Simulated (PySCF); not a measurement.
## Electronic structure of C3H6AlF3O (SMILES CC(C)=[O]->[Al]([F])([F])[F]) in real space

Input

```
{"job": {"kind": "nmr", "xc": "PBE0", "basis": {"default": "pcSseg-1", "Al": "pcSseg-2"}}, "charge": 0, "multiplicity": 1}
Al    -0.508899    -1.054813    -1.989459
O     -0.473497    -0.960400    -0.080607
C     -0.016202    -0.024821     0.587791
C     -0.063207    -0.110826     2.068824
C      0.572707     1.167325    -0.071539
H      0.954325     0.007152     2.474288
H     -0.651217     0.736413     2.458522
H     -0.501316    -1.061169     2.394254
H     -0.187402     1.586689    -0.753074
H      1.386667     0.816096    -0.729442
H      0.931531     1.920434     0.638383
F      1.128182    -0.881752    -2.301999
F     -1.384700     0.335202    -2.319553
F     -1.206404    -2.519361    -2.333159
```

Run with:

```sh
OMP_NUM_THREADS=1 python probes_run.py task.json out
```

Geometry: PBE0-D3(BJ)/def2-SVP.

The calculation used PySCF, PBE0/pcSseg-1 Al:pcSseg-2, SCF density, gas phase, non-relativistic.

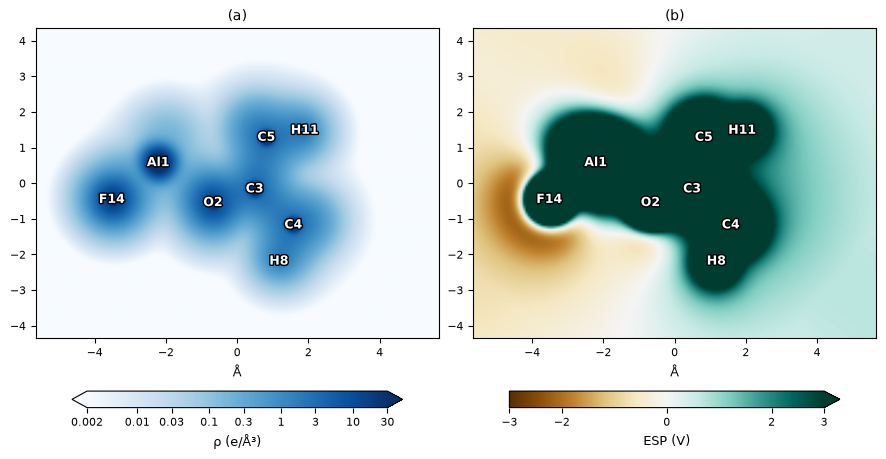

Figure 1. (a) electron density; (b) molecular electrostatic potential on the plane of atoms C4, C3 and C5.

### Interpret the plot.

The section cuts through Al, O, C, H and F sites. C–O (1.24 Å): ρ at the midpoint is about 3.1 e/Å³. C–C (1.48 Å): the density is about 1.8 e/Å³ at the midpoint. Al–F (1.66 Å): ρ at the midpoint is about 0.9 e/Å³. Al–O (1.91 Å): ρ at the midpoint is about 0.54 e/Å³. C–H (1.10 Å): the density is about 2 e/Å³ at the midpoint. In this plane, outside the dense part of the molecule, the potential is most negative (−2.1 V) near F14.

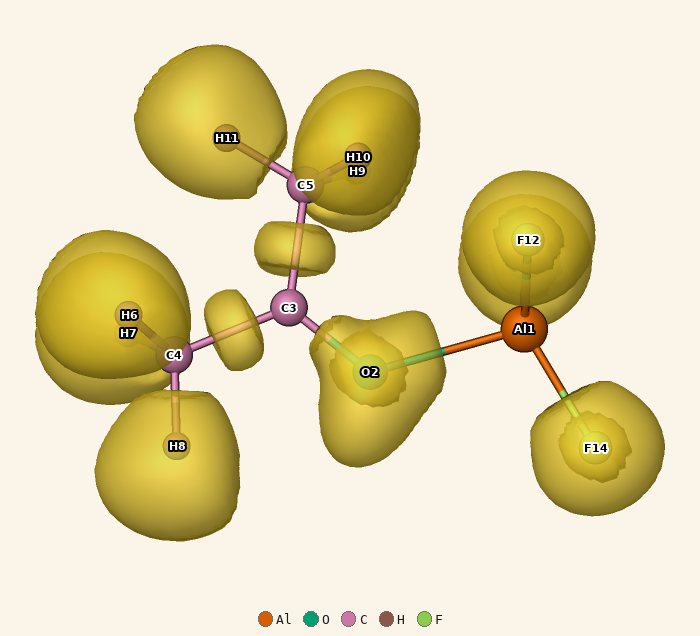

Figure 2. Isosurface of the ELF at 0.75 (yellow), seen across its widest extent. Only the valence region is drawn (cores and ρ < 0.01 e/Å³ removed).

### Where are the electrons localised?

At this value the surface marks out two regions between bonded C–C atoms (shared pairs), six regions around hydrogen nuclei, one region on O in which the atom's valence shell and bonds are merged and three regions wrapped around F (the valence shell of each). Along the contacts the grid gives the following. C–O (1.24 Å): the ELF peaks at about 0.85 between the atoms, as expected for a polar covalent bond. C–C (1.48 Å): the ELF peaks at about 0.95 between the atoms: a covalent bond.

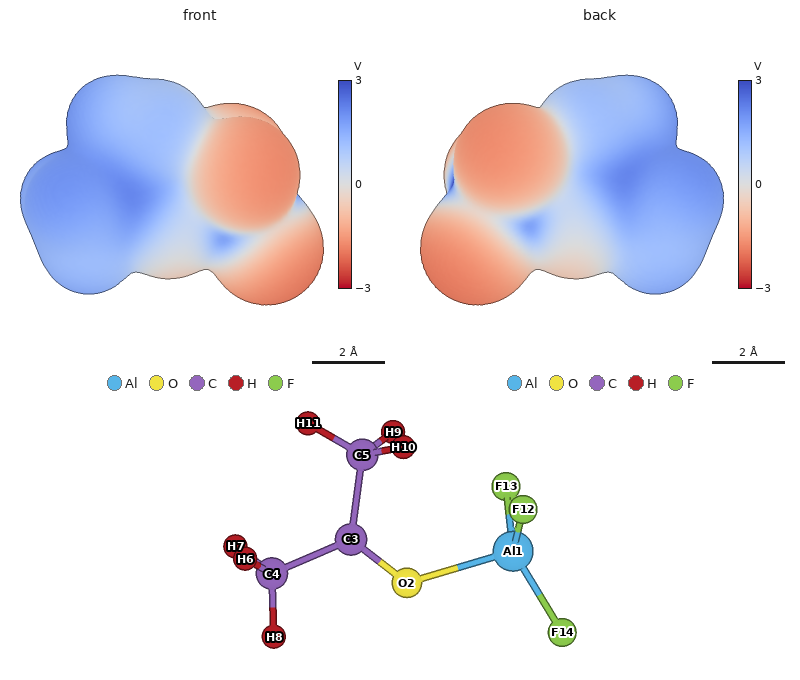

Figure 3. The electrostatic potential painted on the density surface at 0.002 e/bohr³, seen from the front and from behind; the colour scale runs from red (negative) to blue (positive). The bare structure is drawn below in the same view.

### Describe the electrostatic potential map.

The most negative region (about −1.9 V) lies over F14, the most positive (about +2.3 V) over Al1.

Run time: the PBE0/pcSseg-1 Al:pcSseg-2 NMR shielding run behind this (14 atoms in its input) took 33 s of wall time on one thread of Arm Neoverse V1, with a peak memory of 1.1 GiB. The host was shared with other jobs, which can slow a run.
